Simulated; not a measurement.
Run report: GeHCl₂O, geometry relaxation

The run: geometry relaxation of GeHCl₂O, multiplicity 2. Method and program: r2SCAN/def2-SVP, UKS.

Figures and captions count atoms from 1; the log counts them from 0 in places.

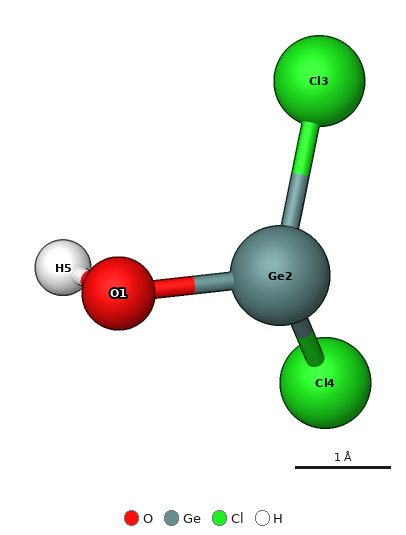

The starting structure (ball-and-stick view, seen at a tilt; atoms are numbered from 1 in the order of the input). Sticks mark near contacts. Bond lengths as drawn: Cl–Ge 2.14 Å, Ge–O 1.75 Å and H–O 0.96 Å.

Input file:
```yaml
crystal:
  periodic: [false, false, false]
  atoms:
    - {symbol: O, position_ang: [-0.161000, 1.291000, -0.614200]}
    - {symbol: Ge, position_ang: [-0.065400, -0.148800, 0.378900]}
    - {symbol: Cl, position_ang: [1.948500, -0.862600, 0.421700]}
    - {symbol: Cl, position_ang: [-1.252400, -1.700600, -0.487400]}
    - {symbol: H, position_ang: [0.126400, 1.152000, -1.521000]}
basis:
  gaussian:
    orbitals: def2-SVP
hamiltonian:
  xc: {name: r2SCAN}
magnetization:
  spin_polarized: true
  initial_magnetization: 1
relax: {}
```

Hardware: 1 thread of Arm Neoverse V2, 24 GiB of memory available, shared host.

Command:
```bash
dft run run.yaml --threads 1 --pin off --max-ram 3480MiB --events-out events.jsonl --progress --plain --runs-dir runs
```

The program's output:
```
The last accepted step is kept in runs//last_step.txt (removed where the run ends without a failure and the disk answers)
Functional definition: r2SCAN
  name "r2SCAN"
  parameter k0 = 0.174
  parameter k1 = 0.065
  parameter a1 = 4.9479
  exchange = r2scan_x(k0 = k0, k1 = k1, a1 = a1)
  correlation = r2scan_c
942 factors; their error is unknown
mean field evaluation 1: about -83604.5742 eV, gradient 3.8e1 eV
mean field evaluation 2: about -83551.3788 eV, gradient 1.1e2 eV
mean field evaluation 4: about -83609.4418 eV, gradient 7.7e0 eV
mean field evaluation 8: about -83609.6577 eV, gradient 1.1e-1 eV
mean field evaluation 16: about -83609.6577 eV, gradient 6.0e-5 eV
mean field -83609.65772370 eV, -3072.5982486843 hartree, gradient 6.2e-5 eV, S^2 0.752719; 0 other end points of the search recorded, 0 dependent functions left out
the calculation of the forces begins
reference -83609.65773213 eV, -3072.5982489943 hartree; 38, 37 occupied and 49, 50 virtual orbitals, 942 factors
relax step   1: F+E_penalty+E_count = -83609.65772370 eV  Δ(F+E_penalty+E_count) = +0.000e0 eV  max|allowed force component| = 6.612e-1 eV/Å  Δτ_max = 0.0000 Å  (32 SCF iters, accepted)
these checks for a lower state are left out or cut short: starts, cluster_reference, orbital_swaps, neighbouring_geometries, increment
942 factors; their error is unknown
mean field -83609.69080760 eV, -3072.5994644953 hartree, gradient 2.6e-5 eV, S^2 0.752991; 0 other end points of the search recorded, 0 dependent functions left out
[... from here on the field's lines of each further geometry are left out, up to the last ...]
relax step   2: F+E_penalty+E_count = -83609.69080760 eV  Δ(F+E_penalty+E_count) = -3.308e-2 eV  max|allowed force component| = 1.955e-1 eV/Å  Δτ_max = 0.0386 Å  (35 SCF iters, accepted)
relax step   3: F+E_penalty+E_count = -83609.69243695 eV  Δ(F+E_penalty+E_count) = -1.629e-3 eV  max|allowed force component| = 7.381e-2 eV/Å  Δτ_max = 0.0068 Å  (37 SCF iters, accepted)
relax step   4: F+E_penalty+E_count = -83609.69263163 eV  Δ(F+E_penalty+E_count) = -1.947e-4 eV  max|allowed force component| = 2.615e-2 eV/Å  Δτ_max = 0.0056 Å  (37 SCF iters, accepted)
relax step   5: F+E_penalty+E_count = -83609.69292887 eV  Δ(F+E_penalty+E_count) = -2.972e-4 eV  max|allowed force component| = 3.548e-2 eV/Å  Δτ_max = 0.0183 Å  (36 SCF iters, accepted)
relax step   6: F+E_penalty+E_count = -83609.68838186 eV  Δ(F+E_penalty+E_count) = +4.547e-3 eV  max|allowed force component| = 7.444e-1 eV/Å  Δτ_max = 0.1030 Å  (34 SCF iters, rejected (line search))
relax step   7: F+E_penalty+E_count = -83609.69415991 eV  Δ(F+E_penalty+E_count) = -1.231e-3 eV  max|allowed force component| = 1.205e-1 eV/Å  Δτ_max = 0.0515 Å  (35 SCF iters, accepted)
relax step   8: F+E_penalty+E_count = -83609.69219240 eV  Δ(F+E_penalty+E_count) = +1.968e-3 eV  max|allowed force component| = 8.406e-1 eV/Å  Δτ_max = 0.0978 Å  (33 SCF iters, rejected (line search))
relax step   9: F+E_penalty+E_count = -83609.69709213 eV  Δ(F+E_penalty+E_count) = -2.932e-3 eV  max|allowed force component| = 1.804e-1 eV/Å  Δτ_max = 0.0489 Å  (34 SCF iters, accepted)
relax step  10: F+E_penalty+E_count = -83609.70124039 eV  Δ(F+E_penalty+E_count) = -4.148e-3 eV  max|allowed force component| = 2.602e-1 eV/Å  Δτ_max = 0.0488 Å  (34 SCF iters, accepted)
relax step  11: F+E_penalty+E_count = -83609.70876966 eV  Δ(F+E_penalty+E_count) = -7.529e-3 eV  max|allowed force component| = 4.496e-1 eV/Å  Δτ_max = 0.0732 Å  (33 SCF iters, accepted)
relax step  12: F+E_penalty+E_count = -83609.71792660 eV  Δ(F+E_penalty+E_count) = -9.157e-3 eV  max|allowed force component| = 3.735e-1 eV/Å  Δτ_max = 0.0688 Å  (35 SCF iters, accepted)
relax step  13: F+E_penalty+E_count = -83609.69789771 eV  Δ(F+E_penalty+E_count) = +2.003e-2 eV  max|allowed force component| = 1.757e0 eV/Å  Δτ_max = 0.1661 Å  (42 SCF iters, rejected (line search))
relax step  14: F+E_penalty+E_count = -83609.73097092 eV  Δ(F+E_penalty+E_count) = -1.304e-2 eV  max|allowed force component| = 3.084e-1 eV/Å  Δτ_max = 0.0830 Å  (34 SCF iters, accepted)
relax step  15: F+E_penalty+E_count = -83609.74750432 eV  Δ(F+E_penalty+E_count) = -1.653e-2 eV  max|allowed force component| = 2.521e-1 eV/Å  Δτ_max = 0.0844 Å  (35 SCF iters, accepted)
relax step  16: F+E_penalty+E_count = -83609.76357308 eV  Δ(F+E_penalty+E_count) = -1.607e-2 eV  max|allowed force component| = 5.204e-1 eV/Å  Δτ_max = 0.1266 Å  (41 SCF iters, accepted)
relax step  17: F+E_penalty+E_count = -83609.75611729 eV  Δ(F+E_penalty+E_count) = +7.456e-3 eV  max|allowed force component| = 3.290e-1 eV/Å  Δτ_max = 0.1898 Å  (41 SCF iters, rejected (line search))
relax step  18: F+E_penalty+E_count = -83609.77852178 eV  Δ(F+E_penalty+E_count) = -1.495e-2 eV  max|allowed force component| = 1.797e-1 eV/Å  Δτ_max = 0.0949 Å  (33 SCF iters, accepted)
relax step  19: F+E_penalty+E_count = -83609.78217008 eV  Δ(F+E_penalty+E_count) = -3.648e-3 eV  max|allowed force component| = 1.456e-1 eV/Å  Δτ_max = 0.0949 Å  (34 SCF iters, accepted)
relax step  20: F+E_penalty+E_count = -83609.78224314 eV  Δ(F+E_penalty+E_count) = -7.306e-5 eV  max|allowed force component| = 1.448e-1 eV/Å  Δτ_max = 0.0025 Å  (29 SCF iters, accepted)
relax step  21: F+E_penalty+E_count = -83609.77523296 eV  Δ(F+E_penalty+E_count) = +7.010e-3 eV  max|allowed force component| = 2.284e-1 eV/Å  Δτ_max = 0.0432 Å  (35 SCF iters, rejected (line search))
relax step  22: F+E_penalty+E_count = -83609.78303498 eV  Δ(F+E_penalty+E_count) = -7.918e-4 eV  max|allowed force component| = 9.877e-2 eV/Å  Δτ_max = 0.0214 Å  (37 SCF iters, accepted)
relax step  23: F+E_penalty+E_count = -83609.78304356 eV  Δ(F+E_penalty+E_count) = -8.582e-6 eV  max|allowed force component| = 5.245e-2 eV/Å  Δτ_max = 0.0235 Å  (34 SCF iters, accepted)
relax step  24: F+E_penalty+E_count = -83609.78325685 eV  Δ(F+E_penalty+E_count) = -2.133e-4 eV  max|allowed force component| = 2.131e-2 eV/Å  Δτ_max = 0.0247 Å  (36 SCF iters, accepted)
the calculation of the forces begins
reference -83609.78338613 eV, -3072.6028666936 hartree; 38, 37 occupied and 49, 50 virtual orbitals, 942 factors
relax step  25: F+E_penalty+E_count = -83609.78337801 eV  Δ(F+E_penalty+E_count) = -1.212e-4 eV  max|allowed force component| = 5.606e-3 eV/Å  Δτ_max = 0.0093 Å  (37 SCF iters, accepted)
942 factors; their error is unknown
mean field evaluation 192: about -83609.0120 eV, gradient 1.1e1 eV
```

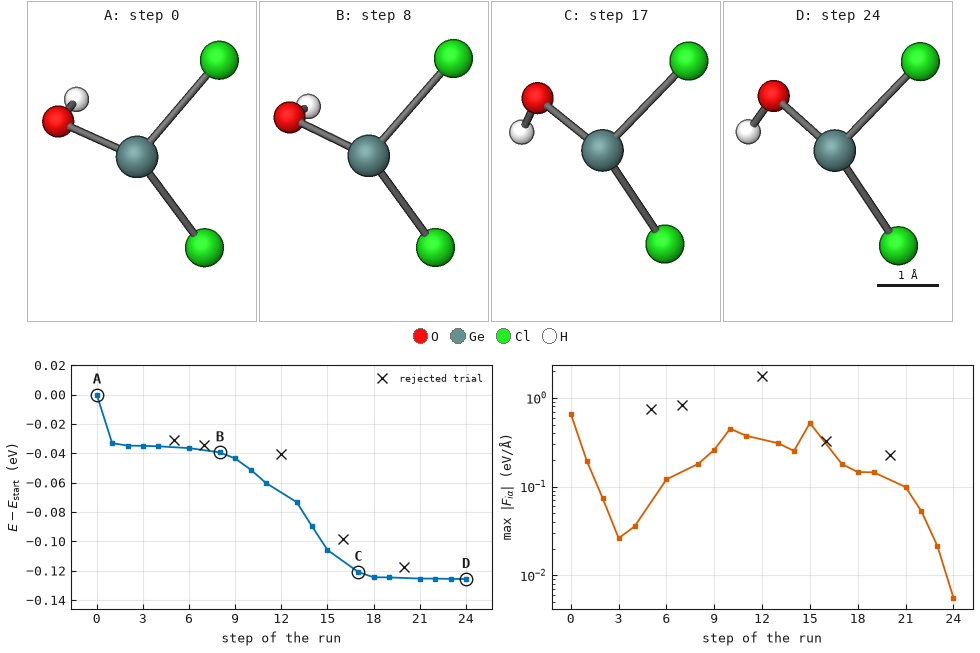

Frames of the relaxation (ball-and-stick view, seen at a tilt) above the curves, on which the letters mark them (the first geometry is step 0 here and step 1 in the log).

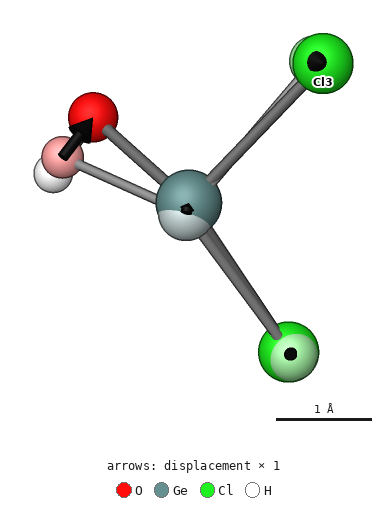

Start (faint) and end (solid) with the displacements as black arrows, at true length (ball-and-stick view, seen at a tilt). The two geometries are laid on each other by the best rigid fit. After 24 geometry steps the energy has fallen by 0.126 eV. The largest force component goes from 0.66 to 0.0056 eV/Å. The line search rejected the trial steps at points 5, 7, 12, 16, 20 (counted from 0) and went back. H5 moves most after the best rigid fit: 0.67 Å. By element the largest moves are H 0.67 Å, O 0.56 Å, Cl 0.30 Å, Ge 0.11 Å. Among the contacts that change: Ge2–Cl4 2.137 → 2.188 Å, Ge2–Cl3 2.137 → 2.167 Å, O1–Ge2 1.752 → 1.777 Å, O1–H5 0.961 → 0.970 Å. Among the angles that change: O1–Ge2–Cl3 109.7° → 104.4°, Cl3–Ge2–Cl4 106.8° → 110.2°. (Atoms are counted from 1 in the order of the input.)

```
mean field -83609.78337801 eV, -3072.6028663953 hartree, gradient 2.2e-5 eV, S^2 0.753540; 1 other end points of the search recorded, 0 dependent functions left out
the calculation of the forces begins
reference -83609.78338613 eV, -3072.6028666936 hartree; 38, 37 occupied and 49, 50 virtual orbitals, 942 factors
Total energy: -83609.78338613 eV, -3072.6028666936 hartree
Atom 0 at     0.290367     1.150027    -0.864869 Å, force     0.004856     0.000080     0.002517 eV/Å
Atom 1 at     0.020613    -0.145931     0.321222 Å, force     0.005606    -0.002591    -0.001078 eV/Å
Atom 2 at     2.002355    -0.919531     0.735383 Å, force    -0.003829     0.001493     0.000766 eV/Å
Atom 3 at    -1.208925    -1.685413    -0.629408 Å, force    -0.001398    -0.001757     0.000646 eV/Å
Atom 4 at    -0.508311     1.331848    -1.384328 Å, force    -0.005234     0.002775    -0.002852 eV/Å
Dipole moment:    -0.358173     0.284129     0.003222 e Å
```

Trajectory as extended XYZ (Å, eV, eV/Å), 19 of the 25 frames kept, from step=1 to step=25:
```
5
Properties=species:S:1:pos:R:3:forces:R:3 step=1 energy=-83609.65772
O    -0.1610    1.2910   -0.6142   -0.1542   0.4704   0.1259
Ge   -0.0654   -0.1488    0.3789   -0.2314   0.2768   0.5531
Cl    1.9485   -0.8626    0.4217    0.6612  -0.2059   0.0228
Cl   -1.2524   -1.7006   -0.4874   -0.4058  -0.4849  -0.2801
H     0.1264    1.1520   -1.5210    0.1302  -0.0563  -0.4217
5
Properties=species:S:1:pos:R:3:forces:R:3 step=2 energy=-83609.69081
O    -0.1612    1.2987   -0.6148   -0.0474   0.1955  -0.0071
Ge   -0.0670   -0.1487    0.3844   -0.0327  -0.0471   0.1610
Cl    1.9852   -0.8603    0.4335    0.0951  -0.0400  -0.0040
Cl   -1.2860   -1.7166   -0.4966   -0.0494  -0.0762  -0.0468
H     0.1251    1.1579   -1.5286    0.0344  -0.0321  -0.1031
5
Properties=species:S:1:pos:R:3:forces:R:3 step=4 energy=-83609.69263
O    -0.1577    1.3075   -0.6148   -0.0029   0.0261  -0.0061
Ge   -0.0674   -0.1461    0.3893    0.0079  -0.0179  -0.0039
Cl    1.9897   -0.8660    0.4371   -0.0081   0.0023   0.0003
Cl   -1.2855   -1.7197   -0.5008    0.0063   0.0092  -0.0001
H     0.1170    1.1553   -1.5329   -0.0032  -0.0198   0.0097
5
Properties=species:S:1:pos:R:3:forces:R:3 step=5 energy=-83609.69293
O    -0.1488    1.3131   -0.6121    0.0162  -0.0355  -0.0166
Ge   -0.0645   -0.1453    0.3900    0.0045   0.0189  -0.0155
Cl    1.9913   -0.8688    0.4431   -0.0113   0.0028   0.0005
Cl   -1.2828   -1.7150   -0.5071    0.0102   0.0148  -0.0029
H     0.1009    1.1470   -1.5358   -0.0195  -0.0011   0.0345
5
Properties=species:S:1:pos:R:3:forces:R:3 step=6 energy=-83609.68838 accepted=F
O    -0.1004    1.3361   -0.5989    0.1356  -0.4084  -0.7035
Ge   -0.0465   -0.1398    0.3956   -0.0076   0.1337  -0.0272
Cl    2.0004   -0.8858    0.4784   -0.0157   0.0059   0.0027
Cl   -1.2658   -1.6847   -0.5436    0.0216   0.0290  -0.0164
H     0.0084    1.1053   -1.5535   -0.1339   0.2398   0.7444
5
Properties=species:S:1:pos:R:3:forces:R:3 step=8 energy=-83609.69219 accepted=F
O    -0.0711    1.3334   -0.5979    0.0695  -0.3274  -0.8406
Ge   -0.0396   -0.1371    0.3969    0.0060   0.0597   0.0352
Cl    2.0023   -0.8913    0.4956    0.0033  -0.0062   0.0152
Cl   -1.2581   -1.6712   -0.5584    0.0082   0.0152  -0.0279
H    -0.0373    1.0972   -1.5582   -0.0870   0.2587   0.8180
5
Properties=species:S:1:pos:R:3:forces:R:3 step=9 energy=-83609.69709
O    -0.0985    1.3238   -0.6045    0.0601  -0.0969  -0.1757
Ge   -0.0472   -0.1387    0.3964    0.0015   0.0306  -0.0078
Cl    1.9985   -0.8856    0.4786    0.0000   0.0000   0.0151
Cl   -1.2647   -1.6839   -0.5419    0.0044   0.0083  -0.0119
H     0.0080    1.1154   -1.5506   -0.0661   0.0580   0.1804
5
Properties=species:S:1:pos:R:3:forces:R:3 step=10 energy=-83609.70124
O    -0.0681    1.3232   -0.6045    0.0474  -0.0869  -0.2602
Ge   -0.0395   -0.1379    0.3978    0.0115   0.0181  -0.0003
Cl    2.0029   -0.8913    0.4980    0.0006  -0.0087   0.0238
Cl   -1.2592   -1.6713   -0.5572    0.0069   0.0074  -0.0162
H    -0.0400    1.1082   -1.5561   -0.0664   0.0702   0.2530
5
Properties=species:S:1:pos:R:3:forces:R:3 step=12 energy=-83609.71793
O     0.0092    1.3144   -0.6209    0.0072  -0.0617  -0.3735
Ge   -0.0135   -0.1294    0.4043    0.0215  -0.0237   0.0066
Cl    2.0146   -0.9119    0.5524    0.0005  -0.0059   0.0428
Cl   -1.2381   -1.6231   -0.6056   -0.0094  -0.0268  -0.0144
H    -0.1761    1.0810   -1.5522   -0.0198   0.1180   0.3386
5
Properties=species:S:1:pos:R:3:forces:R:3 step=13 energy=-83609.69790 accepted=F
O     0.1183    1.3116   -0.6560   -0.8050  -0.5126  -1.7566
Ge    0.0195   -0.1365    0.3662    0.0563   0.0147   0.3168
Cl    2.0313   -0.9355    0.6382   -0.0517   0.0108  -0.0380
Cl   -1.2336   -1.6159   -0.6330    0.0278   0.0010  -0.1013
H    -0.3394    1.1073   -1.5374    0.7726   0.4861   1.5791
5
Properties=species:S:1:pos:R:3:forces:R:3 step=14 energy=-83609.73097
O     0.0536    1.3049   -0.6443    0.0234  -0.1347  -0.2706
Ge    0.0100   -0.1386    0.3896   -0.0952   0.1008  -0.0155
Cl    2.0278   -0.9251    0.6005    0.0259  -0.0166  -0.0014
Cl   -1.2402   -1.6167   -0.6186    0.0404  -0.0135  -0.0209
H    -0.2551    1.1064   -1.5493    0.0055   0.0641   0.3084
5
Properties=species:S:1:pos:R:3:forces:R:3 step=16 energy=-83609.76357
O     0.1939    1.2341   -0.7414   -0.2609  -0.0162  -0.4147
Ge    0.0253   -0.1360    0.3780    0.0552   0.0289  -0.1216
Cl    2.0285   -0.9410    0.6820   -0.0819   0.0465   0.0126
Cl   -1.2136   -1.6128   -0.6487   -0.0227  -0.0447   0.0033
H    -0.4380    1.1868   -1.4919    0.3104  -0.0145   0.5204
5
Properties=species:S:1:pos:R:3:forces:R:3 step=17 energy=-83609.75612 accepted=F
O     0.2972    1.1937   -0.8710   -0.3135  -0.3290   0.0694
Ge    0.0507   -0.1358    0.2988    0.1426   0.1678   0.2438
Cl    2.0115   -0.9351    0.7612    0.0126  -0.0048  -0.0658
Cl   -1.2123   -1.6297   -0.6629   -0.0264  -0.0860  -0.0856
H    -0.5511    1.2379   -1.3482    0.1847   0.2520  -0.1619
5
Properties=species:S:1:pos:R:3:forces:R:3 step=18 energy=-83609.77852
O     0.2475    1.1961   -0.8013   -0.0922   0.0194  -0.1495
Ge    0.0310   -0.1389    0.3505   -0.0628  -0.0088  -0.0525
Cl    2.0167   -0.9341    0.7136    0.0129   0.0108   0.0053
Cl   -1.2117   -1.6404   -0.6457    0.0094   0.0003   0.0169
H    -0.4874    1.2484   -1.4391    0.1326  -0.0217   0.1797
5
Properties=species:S:1:pos:R:3:forces:R:3 step=20 energy=-83609.78224
O     0.2943    1.1464   -0.8661   -0.1079  -0.0067   0.0070
Ge    0.0170   -0.1447    0.3266    0.1448   0.0147  -0.0240
Cl    2.0065   -0.9162    0.7339   -0.0767   0.0156   0.0053
Cl   -1.2090   -1.6739   -0.6377   -0.0304  -0.0394  -0.0011
H    -0.5128    1.3195   -1.3786    0.0702   0.0158   0.0128
5
Properties=species:S:1:pos:R:3:forces:R:3 step=21 energy=-83609.77523 accepted=F
O     0.2774    1.1770   -0.8643    0.0785  -0.0634  -0.0566
Ge    0.0468   -0.1490    0.2955   -0.1501   0.0749   0.2284
Cl    2.0083   -0.9421    0.7616    0.0457   0.0188  -0.0941
Cl   -1.2125   -1.6793   -0.6234    0.0147  -0.0321  -0.0745
H    -0.5239    1.3244   -1.3914    0.0111   0.0017  -0.0032
5
Properties=species:S:1:pos:R:3:forces:R:3 step=22 energy=-83609.78304
O     0.2917    1.1413   -0.8676    0.0028   0.0988  -0.0857
Ge    0.0198   -0.1469    0.3191   -0.0184  -0.0823   0.0608
Cl    2.0029   -0.9153    0.7365   -0.0068  -0.0031   0.0004
Cl   -1.2108   -1.6882   -0.6291    0.0047  -0.0003   0.0072
H    -0.5075    1.3401   -1.3809    0.0177  -0.0131   0.0174
5
Properties=species:S:1:pos:R:3:forces:R:3 step=24 energy=-83609.78326
O     0.2931    1.1435   -0.8708    0.0018   0.0171   0.0090
Ge    0.0188   -0.1448    0.3222    0.0162  -0.0194  -0.0213
Cl    2.0007   -0.9183    0.7356   -0.0072   0.0024   0.0080
Cl   -1.2069   -1.6869   -0.6296   -0.0063  -0.0020   0.0107
H    -0.5097    1.3375   -1.3793   -0.0045   0.0019  -0.0064
5
Properties=species:S:1:pos:R:3:forces:R:3 step=25 energy=-83609.78338
O     0.2904    1.1500   -0.8649    0.0049   0.0001   0.0025
Ge    0.0206   -0.1459    0.3212    0.0056  -0.0026  -0.0011
Cl    2.0024   -0.9195    0.7354   -0.0038   0.0015   0.0008
Cl   -1.2089   -1.6854   -0.6294   -0.0014  -0.0018   0.0006
H    -0.5083    1.3318   -1.3843   -0.0052   0.0028  -0.0029
```

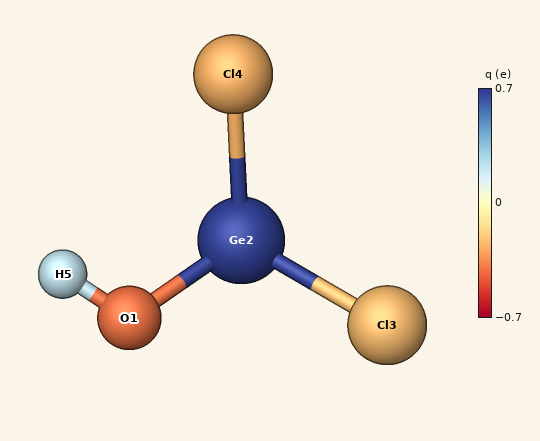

Mulliken charges, as the colour of each atom (ball-and-stick view, seen on its broad side; atoms are numbered from 1 in the order of the input). By element: O −0.40, Ge +0.66, Cl −0.25 to −0.23 and H +0.21 e.

Summary:

- outcome: converged
- total energy: −3072.602867 hartree
- basis functions: 87
- largest force: 0.007 eV/Å
- ⟨S²⟩: 0.754
- SCF solution under orbital rotations: stable
- dipole moment: 2.20 D
- wall time: 5.2 min
- peak memory: 0.19 GiB
